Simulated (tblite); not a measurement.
Frequency calculation, with input and output: BCl₃

System: BCl₃.
Method: GFN2-xTB harmonic vibrations, gas phase (tblite 0.8.0).

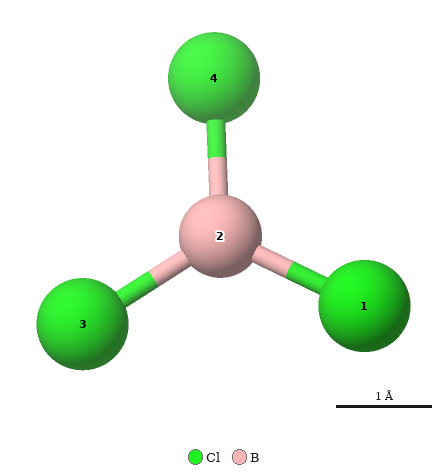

Figure 1. The input geometry (ball-and-stick view, seen at a tilt; atoms are numbered from 1 in the order of the input).

The input
```
{"job": {"kind": "ir", "xc": "GFN2-xTB", "basis": "xTB"}, "charge": 0, "multiplicity": 1}
Cl    -0.854585    -1.491798    -0.009209
B      0.004605     0.002260    -0.012116
Cl    -0.857522     1.494808    -0.001524
Cl     1.727970     0.004276    -0.022858
```

The first line tells a small driver script what to run in tblite; the rest is the geometry in Å.

Machine: 1 CPU thread, shared host.

Launched with:
```bash
OMP_NUM_THREADS=1 python <driver script> task.json out
```

What the program printed
```
mode    cm-1     km/mol
  1     224.1      5.90
  2     224.5      5.78
  3     367.6     13.90
  4     427.1      0.00
  5     718.2     77.94
  6     718.5     77.77
ZPE 16.030  H(298)-E 30.893  G(298)-E -56.865 kJ/mol  S 294.34 J/(mol K)
```

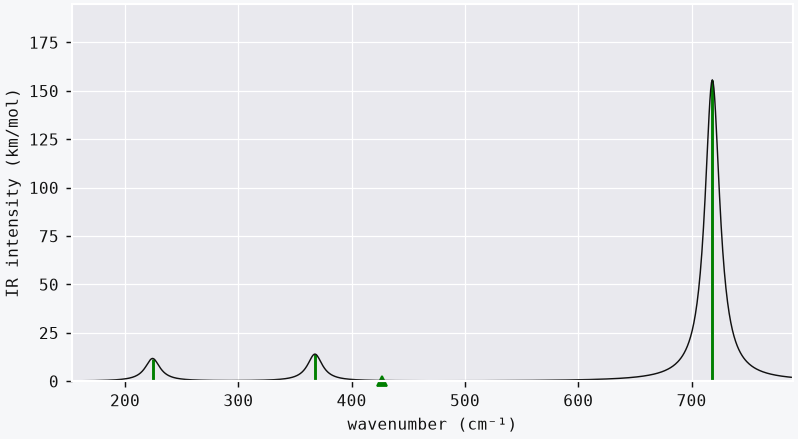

Figure 2. Harmonic infrared spectrum, unscaled: sticks (degenerate modes added up, dark ones marked on the axis) with a Lorentzian envelope of 16 cm⁻¹ full width, scaled to the tallest stick. 6 modes from 224 to 718 cm⁻¹, none imaginary. The strongest line is at 718 cm⁻¹ (156 km/mol). All modes, in cm⁻¹ (km/mol): 224 (5.9), 224 (5.8), 368 (13.9), 427 (0.0), 718 (78), 718 (78).

Summary

```tsv
quantity	value
outcome	converged
total energy	−407.3177 eV
zero-point energy	3.8310 kcal/mol
peak memory	0.19 GiB
```

Cost: the GFN2-xTB harmonic vibrations run behind this (4 atoms in its input) took 0.09 s on one thread of Arm Neoverse V2. The machine was shared with other jobs.
